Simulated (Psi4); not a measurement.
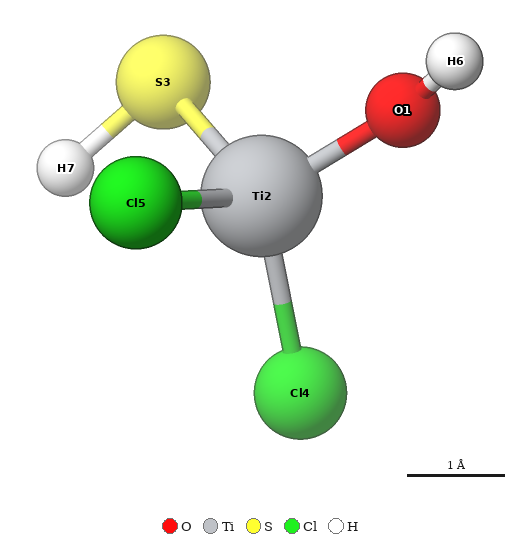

Fig. 1: The structure (ball-and-stick view, seen at a tilt; atoms are numbered from 1 in the order of the input). Sticks mark near contacts.

## Single-point calculation of TiH2SCl2O

System: TiH2SCl2O, SMILES [OH][Ti]([SH])([Cl])[Cl].
Method: TPSSh/def2-TZVP, RKS (Psi4 1.11).

The geometry comes from this level: PBE0-D4/def2-TZVP.

What the program printed
```
Psi4 1.11 release

   => Loading Basis Set <=

    Name: DEF2-TZVP
    Role: ORBITAL
    Keyword: BASIS

         ---------------------------------------------------------
                                   SCF
                              RKS Reference
                        1 Threads,   1525 MiB Core
         ---------------------------------------------------------

  ==> Geometry <==

    Molecular point group: c1
    Full point group: C1

    Geometry (in Angstrom), charge = 0, multiplicity = 1:

       Center              X                  Y                   Z               Mass
    ------------   -----------------  -----------------  -----------------  -----------------
         O           -1.454311670037     0.607118277561     1.263855390565    15.994914619570
         TI          -0.212211670037     0.086918277561     0.155655390565    47.947941980000
         S            1.300688329963    -0.977381722439     1.467655390565    31.972071174400
         CL          -0.982611670037    -1.293181722439    -1.362544609435    34.968852682000
         CL           0.745988329963     1.788218277561    -0.830544609435    34.968852682000
         H           -1.940911670037     1.320718277561     1.677355390565     1.007825032230
         H            2.065388329963    -1.261481722439     0.393655390565     1.007825032230

  Running in c1 symmetry.

  Rotational constants: A =      0.05200  B =      0.05164  C =      0.03760 [cm^-1]
  Rotational constants: A =   1558.83142  B =   1548.26255  C =   1127.26015 [MHz]
  Nuclear repulsion =  535.950539082534760

  Charge       = 0
  Multiplicity = 1
  Electrons    = 82
  Nalpha       = 41
  Nbeta        = 41

  ==> Algorithm <==

  SCF Algorithm Type is DF.
  DIIS enabled.
  MOM disabled.
  Fractional occupation disabled.
  Guess Type is SAPGAU.
  Energy threshold   = 1.00e-06
  Density threshold  = 1.00e-06
  Integral threshold = 1.00e-12

  ==> Primary Basis <==

  Basis Set: DEF2-TZVP
    Blend: DEF2-TZVP
    Number of shells: 73
    Number of basis functions: 199
    Number of Cartesian functions: 226
    Spherical Harmonics?: true
    Max angular momentum: 3

  ==> DFT Potential <==

   => LibXC <=

    Version 7.1.2

   => Composite Functional: TPSSH <=

    TPSSh Hyb-GGA Exchange-Correlation Functional

    Deriv               =              1
    GGA                 =           TRUE
    Meta                =           TRUE

    Exchange Hybrid     =           TRUE
    MP2 Hybrid          =          FALSE

   => Exchange Functionals <=

    0.9000   Tao, Perdew, Staroverov & Scuseria

   => Exact (HF) Exchange <=

    0.1000               HF

   => Correlation Functionals <=

    1.0000   Tao, Perdew, Staroverov & Scuseria

   => LibXC Density Thresholds  <==

    XC_HYB_MGGA_XC_TPSSH:  1.00E-15

   => Molecular Quadrature <=

    Radial Scheme          =       TREUTLER
    Pruning Scheme         =           NONE
    Nuclear Scheme         =       TREUTLER

    Blocking Scheme        =         OCTREE
    BS radius alpha        =              1
    Pruning alpha          =              1
    Radial Points          =             75
    Spherical Points       =            302
    Total Points           =         151807
    Total Blocks           =           1212
    Max Points             =            256
    Max Functions          =            179
    Weights Tolerance      =       1.00E-15

   => Loading Basis Set <=

    Name: (DEF2-TZVP AUX)
    Role: JKFIT
    Keyword: DF_BASIS_SCF

   => Loading Basis Set <=

    Name: SAP_HELFEM_LARGE
    Role: ORBITAL
    Keyword: SAPGAU_BASIS

  ==> Integral Setup <==

  DFHelper Memory: AOs need 0.225 GiB; user supplied 0.225 GiB.
  SCF_SUBTYPE=INCORE selected. In-core MEM_DF algorithm will be used.
  Using in-core AOs.

  ==> MemDFJK: Density-Fitted J/K Matrices <==

    J tasked:                   Yes
    K tasked:                   Yes
    wK tasked:                   No
    Memory [MiB]:               230
    Algorithm:                 Core
    Schwarz Cutoff:           1E-12
    Mask sparsity (%):       7.1412
    Fitting Condition:        1E-10

   => Auxiliary Basis Set <=

  Basis Set: (DEF2-TZVP AUX)
    Blend: DEF2-UNIVERSAL-JKFIT
    Number of shells: 209
    Number of basis functions: 761
    Number of Cartesian functions: 975
    Spherical Harmonics?: true
    Max angular momentum: 6

  Cached 50.0% of DFT collocation blocks in 0.687 [GiB].

  Minimum eigenvalue in the overlap matrix is 2.6549834631E-03.
  Reciprocal condition number of the overlap matrix is 5.0435171260E-04.
    Using symmetric orthogonalization.

  ==> Pre-Iterations <==

   -------------------------------------------------------
    Irrep   Nso     Nmo     Nalpha   Nbeta   Ndocc  Nsocc
   -------------------------------------------------------
     A        199     199      41      41      41       0
   -------------------------------------------------------
    Total     199     199      41      41      41       0
   -------------------------------------------------------

  ==> Iterations <==

                           Total Energy        Delta E     RMS |[F,P]|

   @DF-RKS iter   1: -2242.16462146774666   -2.24216e+03   1.33426e-02 DIIS/ADIIS
   @DF-RKS iter   2: -2224.06875911915722    1.80959e+01   2.27680e-02 DIIS/ADIIS
   @DF-RKS iter   3: -2241.83992785160990   -1.77712e+01   9.88938e-03 DIIS/ADIIS
   @DF-RKS iter   4: -2239.43326867522046    2.40666e+00   1.84036e-02 DIIS/ADIIS
   @DF-RKS iter   5: -2244.66823367171628   -5.23496e+00   2.92020e-03 DIIS/ADIIS
   @DF-RKS iter   6: -2243.82036079851287    8.47873e-01   8.03907e-03 DIIS/ADIIS
   @DF-RKS iter   7: -2244.85743187720118   -1.03707e+00   1.00737e-03 DIIS/ADIIS
   @DF-RKS iter   8: -2244.86873279004885   -1.13009e-02   4.85053e-04 DIIS/ADIIS
   @DF-RKS iter   9: -2244.87221001145872   -3.47722e-03   2.73937e-04 DIIS/ADIIS
   @DF-RKS iter  10: -2244.87338997482493   -1.17996e-03   8.32683e-05 DIIS
   @DF-RKS iter  11: -2244.87353019905277   -1.40224e-04   2.26234e-05 DIIS
   @DF-RKS iter  12: -2244.87354038229660   -1.01832e-05   1.03596e-05 DIIS
   @DF-RKS iter  13: -2244.87354279991587   -2.41762e-06   3.52713e-06 DIIS
   @DF-RKS iter  14: -2244.87354307351870   -2.73603e-07   7.48092e-07 DIIS
  Energy and wave function converged.

  ==> Post-Iterations <==

   Electrons on quadrature grid:
      Ntotal   =   82.0000089965 ; deviation = 8.996e-06

    Orbital Energies [Eh]
    ---------------------

    Doubly Occupied:

       1A   -178.748006     2A   -101.373941     3A   -101.368820
       4A    -88.722472     5A    -19.855508     6A    -19.104568
       7A    -16.548107     8A    -16.546565     9A    -16.546034
      10A     -9.377265    11A     -9.372155    12A     -7.871204
      13A     -7.120044    14A     -7.118410    15A     -7.118350
      16A     -7.115025    17A     -7.113370    18A     -7.113080
      19A     -5.820707    20A     -5.815989    21A     -5.814924
      22A     -2.405750    23A     -1.531914    24A     -1.520584
      25A     -1.517969    26A     -0.994473    27A     -0.790332
      28A     -0.783057    29A     -0.706504    30A     -0.528503
      31A     -0.411277    32A     -0.380734    33A     -0.372092
      34A     -0.367563    35A     -0.358085    36A     -0.342404
      37A     -0.332642    38A     -0.326377    39A     -0.312389
      40A     -0.310855    41A     -0.269339

    Virtual:

      42A     -0.126397    43A     -0.123500    44A     -0.098652
      45A     -0.096958    46A     -0.084659    47A     -0.014505
      48A      0.017489    49A      0.054320    50A      0.096279
      51A      0.105063    52A      0.110060    53A      0.124317
      54A      0.132275    55A      0.146718    56A      0.150973
      57A      0.177373    58A      0.187483    59A      0.220427
      60A      0.271554    61A      0.272423    62A      0.282661
      63A      0.298600    64A      0.306208    65A      0.326737
      66A      0.333845    67A      0.335062    68A      0.354103
      69A      0.364874    70A      0.376064    71A      0.390492
      72A      0.406207    73A      0.410770    74A      0.428382
      75A      0.439738    76A      0.459295    77A      0.464229
      78A      0.479371    79A      0.485420    80A      0.511309
      81A      0.521666    82A      0.532074    83A      0.546642
      84A      0.569815    85A      0.590173    86A      0.623109
      87A      0.632855    88A      0.654971    89A      0.660592
      90A      0.713544    91A      0.778732    92A      0.809668
      93A      0.833893    94A      0.863092    95A      1.000232
      96A      1.039643    97A      1.112573    98A      1.158603
      99A      1.177551   100A      1.254498   101A      1.288403
     102A      1.345256   103A      1.373968   104A      1.383299
     105A      1.386957   106A      1.439699   107A      1.456501
     108A      1.476247   109A      1.478803   110A      1.512935
     111A      1.536179   112A      1.547658   113A      1.563777
     114A      1.577654   115A      1.622245   116A      1.674095
     117A      1.700832   118A      1.722024   119A      1.730086
     120A      1.742445   121A      1.752675   122A      1.764428
     123A      1.780919   124A      1.791885   125A      1.803229
     126A      1.810402   127A      1.828235   128A      1.833319
     129A      1.844350   130A      1.852590   131A      1.871976
     132A      1.886032   133A      1.903522   134A      1.941421
     135A      1.946414   136A      1.964343   137A      1.994481
     138A      2.008843   139A      2.032471   140A      2.060044
     141A      2.071973   142A      2.078864   143A      2.081024
     144A      2.083376   145A      2.087179   146A      2.096222
     147A      2.163231   148A      2.174873   149A      2.186540
     150A      2.195988   151A      2.263621   152A      2.268608
     153A      2.280432   154A      2.295219   155A      2.307105
     156A      2.317254   157A      2.336573   158A      2.361425
     159A      2.370168   160A      2.396841   161A      2.402876
     162A      2.419172   163A      2.434443   164A      2.580854
     165A      2.666603   166A      2.707661   167A      2.721599
     168A      2.834427   169A      2.907976   170A      2.944001
     171A      3.098139   172A      3.164190   173A      3.761553
     174A      3.929878   175A      5.114656   176A      5.117966
     177A      5.183470   178A      5.186967   179A      5.480242
     180A      5.679521   181A      6.233670   182A      6.256786
     183A      6.353717   184A      6.493835   185A      6.713626
     186A      7.136427   187A      8.845164   188A      8.905547
     189A      9.065509   190A     10.702806   191A     10.717331
     192A     10.747446   193A     10.760056   194A     10.879751
     195A     10.907406   196A     18.790282   197A     24.999759
     198A     25.074686   199A     43.667603

    Final Occupation by Irrep:
              A
    DOCC [    41 ]
    NA   [    41 ]
    NB   [    41 ]

  @DF-RKS Final Energy: -2244.87354307351870

   => Energetics <=

    Nuclear Repulsion Energy =            535.9505390825347604
    One-Electron Energy =               -4159.2306696750647461
    Two-Electron Energy =                1499.1459203972633532
    DFT Exchange-Correlation Energy =    -120.7393328782517159
    Empirical Dispersion Energy =           0.0000000000000000
    VV10 Nonlocal Energy =                  0.0000000000000000
    Total Energy =                      -2244.8735430735187037

Computation Completed

Properties will be evaluated at   0.000000,   0.000000,   0.000000 [a0]

Properties computed using the SCF density matrix

 Multipole Moments:

 ------------------------------------------------------------------------------------
     Multipole            Electronic (a.u.)      Nuclear  (a.u.)        Total (a.u.)
 ------------------------------------------------------------------------------------

 L = 1.  Multiply by 2.5417464519 to convert [e a0] to [Debye]
 Dipole X            :         -1.4830987            1.1522474           -0.3308514
 Dipole Y            :          1.2121073           -0.7447434            0.4673638
 Dipole Z            :         -2.8862608            3.4133027            0.5270419
 Magnitude           :                                                    0.7782447

 ------------------------------------------------------------------------------------

	total time  =         34 seconds =       0.57 minutes

    Psi4 run time: 0:00:33.63
```

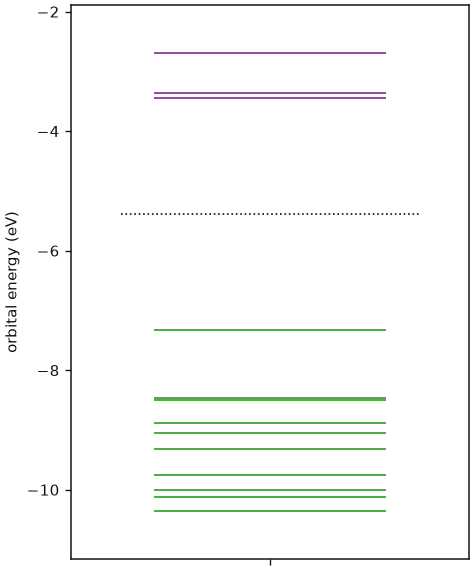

Fig. 2: Orbital energies near the frontier; the dotted line parts filled from empty levels, and levels within 0.02 eV of each other stand side by side. Highest filled −7.33 eV, lowest empty −3.44 eV, 3.89 eV apart.

This output came from the following input.

Input (cl2h2osti.dat)
```
memory 1600 MB

molecule {
  0 1
  O     -1.377300     0.558700     0.862300
  Ti    -0.135200     0.038500    -0.245900
  S      1.377700    -1.025800     1.066100
  Cl    -0.905600    -1.341600    -1.764100
  Cl     0.823000     1.739800    -1.232100
  H     -1.863900     1.272300     1.275800
  H      2.142400    -1.309900    -0.007900
  units angstrom
  symmetry c1
}

set {
  basis     def2-TZVP
  reference rks
  scf_type  df
  guess     sapgau
}

e_tot, wfn = energy('tpssh', return_wfn=True)
```

Command:
```bash
psi4 cl2h2osti.dat cl2h2osti.out -n 1
```

Summary

- outcome: converged
- total energy: −2244.873543 hartree
- basis functions: 199
- HOMO: −7.33 eV
- LUMO: −3.44 eV
- dipole moment: 1.98 D
- hardware: 1 thread of AMD EPYC (Zen 3), 16 GiB of memory available, shared host
- wall time: 35 s
- peak memory: 1.2 GiB
